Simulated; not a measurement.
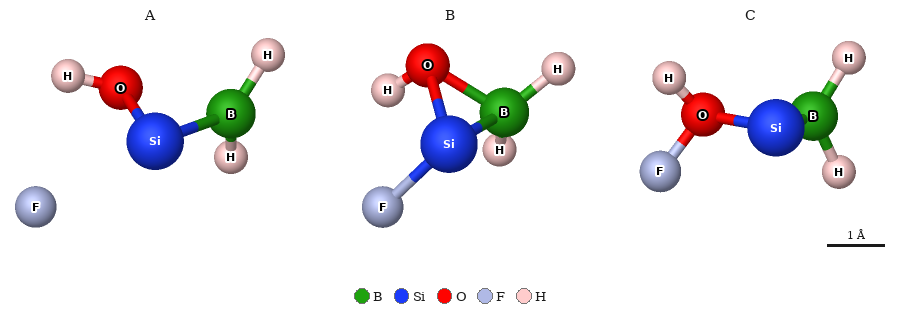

3 geometries from one relaxation of BSiH3OF (charge −1), in shuffled order. A ball-and-stick model, seen from a free direction.

It is one of the separated reactants of a reaction.

Level of theory: RKS PBE-D4/def2-SVPD. Settings: force threshold 0.03 eV/Å; at most 250 steps.

> Order the frames from highest to lowest energy.

C, A, B. They are steps 0, 7, 19, at +15.170 eV, +2.382 eV relative to the last. Over 18 accepted moves (19 points after the start) the energy falls by 15.170 eV. The largest force component goes from 19 to 0.027 eV/Å. The line search rejected the trial step at point 15 of the run. The F atom moves most after the best rigid fit: 1.02 Å. By element the largest moves are F 1.02 Å, H 1.00 Å, O 0.98 Å, Si 0.68 Å, B 0.17 Å. Among the contacts that change: F–O 1.260 → 2.728 Å, F–Si 2.414 → 1.769 Å, B–Si 1.500 → 2.030 Å, O–Si 1.660 → 2.028 Å. New bonds form, among them: F–Si (2.41 → 1.77 Å). Bonds break, among them: F–O (1.26 → 2.73 Å). Among the angles between lasting bonds that change: B–Si–O 77.3° → 46.9°, Si–O–H 108.8° → 100.8°, Si–B–H 117.0° → 121.1°. Groups turn about O–Si by about 125°. The run took 44 s on 2 threads of Arm Neoverse V2 (shared host).
